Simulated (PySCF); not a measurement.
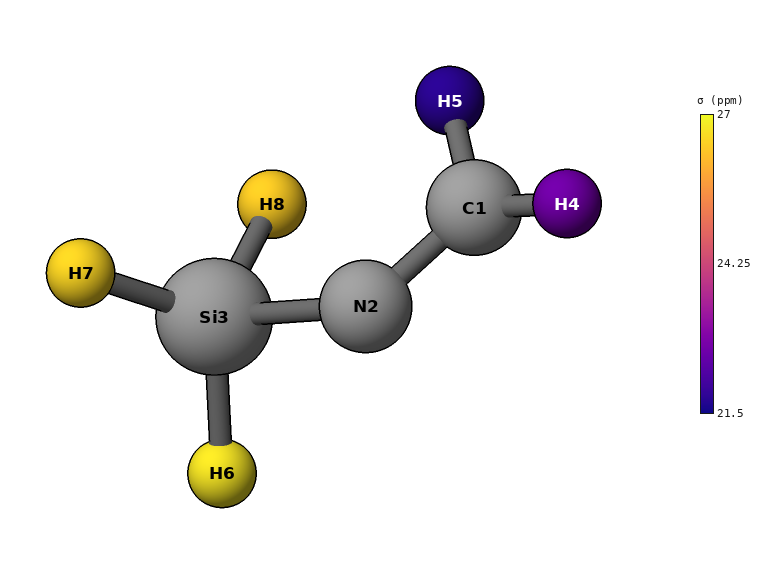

Atoms are coloured by their isotropic NMR shieldings (H only, the others grey). Geometry: a distorted geometry made from a computed GFN2-xTB structure, not a minimum. Level of theory: GIAO PBE0/pcSseg-1 NMR shielding, non-relativistic, gas phase (PySCF 2.14.0).

Which H atom is the most shielded (lowest chemical shift)?

H6 (26.76 ppm).

Which H atom is the least shielded (highest chemical shift)?

H5 (21.78 ppm).

How wide is the range of H shifts?

4.98 ppm.

Give the isotropic NMR shieldings of the H atoms atom by atom.

| atom | σ (ppm) |
| --- | --- |
| H4 | 22.72 |
| H5 | 21.78 |
| H6 | 26.76 |
| H7 | 26.54 |
| H8 | 26.43 |

The PBE0/pcSseg-1 NMR shielding run behind this (8 atoms in its input) took 6.6 s (wall time) on one thread (processor not recorded).
